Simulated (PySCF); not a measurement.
Input

```
{"job": {"kind": "nmr", "xc": "PBE0", "basis": "pcSseg-1", "pop": false}, "charge": 0, "multiplicity": 1}
C     -1.677717    -0.430751    -1.140497
C     -2.429352    -0.074399    -0.017029
C     -2.838836     1.247816     0.218862
Si    -0.691193     0.982661     0.247919
O     -0.734187     1.337434     1.847557
O      0.709487     0.117491     0.133347
Si     2.028295    -0.550072     0.801803
Si     3.249683    -1.367146    -0.962712
H     -1.829108     0.100453    -2.063932
H     -1.336194    -1.445928    -1.244135
H     -2.519739    -0.789575     0.789453
H     -3.404792     1.454920     1.109489
H     -3.086679     1.864526    -0.628013
H     -0.463996     2.045159    -0.703504
H      0.063406     1.291712     2.372564
H      1.567785    -1.541601     1.790648
H      2.661423     0.511504     1.609723
H      2.566480    -2.396229    -1.759021
H      3.686367    -0.351850    -1.929550
H      4.478868    -2.006125    -0.472972
```

Launched as:

```sh
OMP_NUM_THREADS=1 python ens_run.py task.json out
```

Geometry: GFN2-xTB.

Level of theory: PBE0/pcSseg-1, SCF density, gas phase, non-relativistic (PySCF 2.14.0).

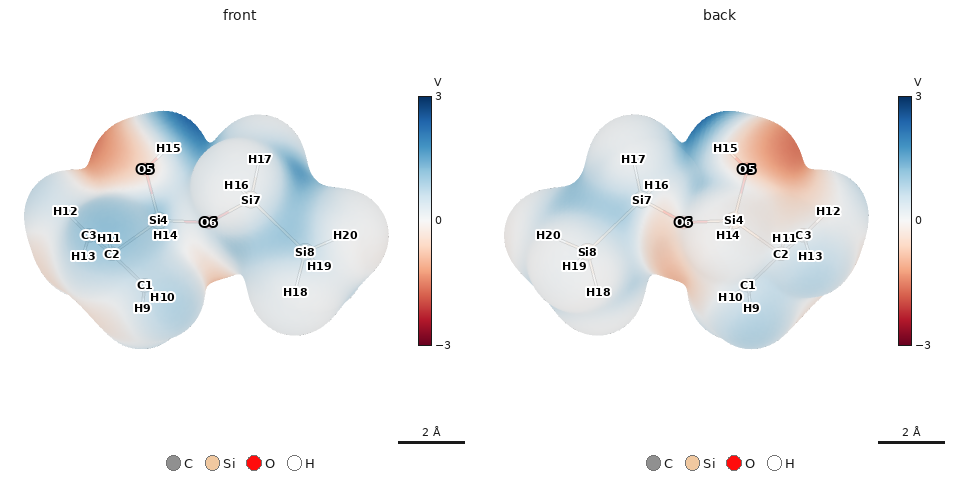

C3H12O2Si3. The molecular electrostatic potential painted on the density surface at 0.002 e/bohr³, seen from the front and from behind; the colour scale runs from red (negative) to blue (positive).

Q: Describe the electrostatic potential map.

A: The most negative region (about −1.5 V) lies over O5, the most positive (about +2.2 V) over H15. O5 is a likely acceptor of a hydrogen bond.

Q: What dipole moment does the calculation give?

A: Its dipole moment is 0.84 D.

Time and hardware: the PBE0/pcSseg-1 NMR shielding run behind this (20 atoms in its input) took 44 s of wall time on one thread of Arm Neoverse V2, with a peak memory of 1 GiB. The host was shared with other jobs, which can slow a run.
